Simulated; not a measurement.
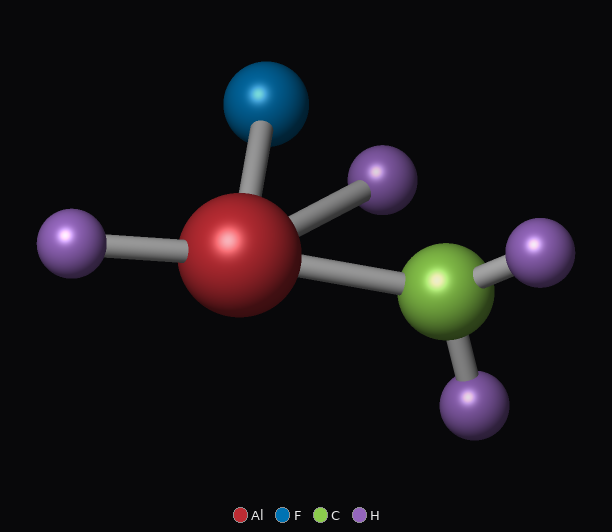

The picture shows the input geometry.

The calculation was set up as follows.

```yaml
crystal:
  periodic: [false, false, false]
  atoms:
    - {symbol: Al, position_ang: [-1.043120, -0.087947, 0.201166]}
    - {symbol: F, position_ang: [-0.168254, 1.736341, -0.398995]}
    - {symbol: C, position_ang: [0.773562, -0.534076, -0.004934]}
    - {symbol: H, position_ang: [0.628807, 0.817201, -0.312750]}
    - {symbol: H, position_ang: [-2.597463, 0.049078, 0.444337]}
    - {symbol: H, position_ang: [1.350048, -0.775766, 0.901631]}
    - {symbol: H, position_ang: [1.056520, -1.204831, -0.830656]}
basis:
  gaussian: {orbitals: def2-SVP}
hamiltonian: {xc: pbe0, dispersion: d4}
saddle:
  f_tol: 0.04
  max_steps: 70
  order_check: false
  mode_guess:
    - [-0.4146, -0.8644, 0.2844]
    - [1.0681, 0.1108, -0.2137]
    - [0.1039, -0.9697, 0.2209]
    - [-0.7574, 1.7234, -0.2916]
    - [0.0000, 0.0000, 0.0000]
    - [0.0000, 0.0000, 0.0000]
    - [0.0000, 0.0000, 0.0000]
```

Result (its end):

```
mean field -10400.79629804 eV, -382.2222140399 hartree, gradient 9.7e-7 eV, S^2 0.000000; 0 other end points of the search recorded, 0 dependent functions left out
the calculation of the forces begins
reference -10400.79632991 eV, -382.2222152111 hartree; 16, 16 occupied and 50, 50 virtual orbitals, 685 factors
saddle step  70: F+E_penalty+E_count = -10400.84704897 eV  max|allowed force component| = 5.011e-2 eV/Å  curvature = +0.0020 eV/Å²  mode residual = 7.24e-2 eV/Å²  Δτ_max = 0.0504 Å  (1 rotations, 4 force calls, 71 SCF iters)  cluster: 3 rotations left out, max|force component along them| = 4.212e-8 eV/Å
Error: the saddle search did not converge after 70 steps: max|allowed force component| = 5.01e-2 eV/Å (threshold 4.0e-2). At the last step the curvature along the mode is +0.002 eV/Å² (extrapolated from the last rotation, not read by a force call), not resolved as negative, so the search is still climbing. That curvature's residual is 7.24e-2 eV/Å². Where the curvature misses the negative of `saddle.curvature_tol` by less than that, a larger `saddle.rotation.max_rotations` or a tighter `saddle.rotation.residual_tol` may find a negative one. To go on, start nearer the saddle, give a better `saddle.mode_guess`, or set a larger `saddle.max_steps` (a set value also replaces the default of 250 for a search that goes on from a second negative curvature), or search again from the last step's geometry and mode. From 57 of its steps before the last this search moved with no negative curvature along its mode to follow. A search started from a geometry of this one does not count those moves and, where it converges, warns only of its own. Where this run's directory can be resumed (`checkpoint.write`), a resume goes on for up to `saddle.max_steps` more
F+E_penalty+E_count at the last step = -10400.84704897 eV
to start another search from the last step: its geometry and its mode (saddle.mode_guess, Cartesian):
  atoms:
    - { symbol: Al, position_ang: [-1.23450903, -2.05407535, 0.72427680] }
    - { symbol: F, position_ang: [0.51811653, 5.58975494, -1.47693675] }
    - { symbol: C, position_ang: [0.53686690, -2.10159329, 0.42663630] }
    - { symbol: H, position_ang: [0.68571858, 4.70539493, -1.28256884] }
    - { symbol: H, position_ang: [-2.70903506, -1.50496323, 0.84609268] }
    - { symbol: H, position_ang: [1.25465845, -2.10102645, 1.25744677] }
    - { symbol: H, position_ang: [0.94828363, -2.53349157, -0.49514796] }
  mode_guess:
    - [-0.03417968, -0.27969230, 0.07541101]
    - [0.13806379, 0.57886603, -0.16727997]
    - [-0.03132412, -0.21001004, 0.05744363]
    - [-0.00053154, 0.55952611, -0.13840522]
    - [-0.01593426, -0.22504248, 0.05827422]
    - [-0.02801405, -0.21145181, 0.05521030]
    - [-0.02808014, -0.21219551, 0.05934603]
```

The run did not converge.

Timing: the calculation behind this (7 atoms in its input) lasted 2.5 min of wall time on 2 threads (processor not recorded). The program was a development build.
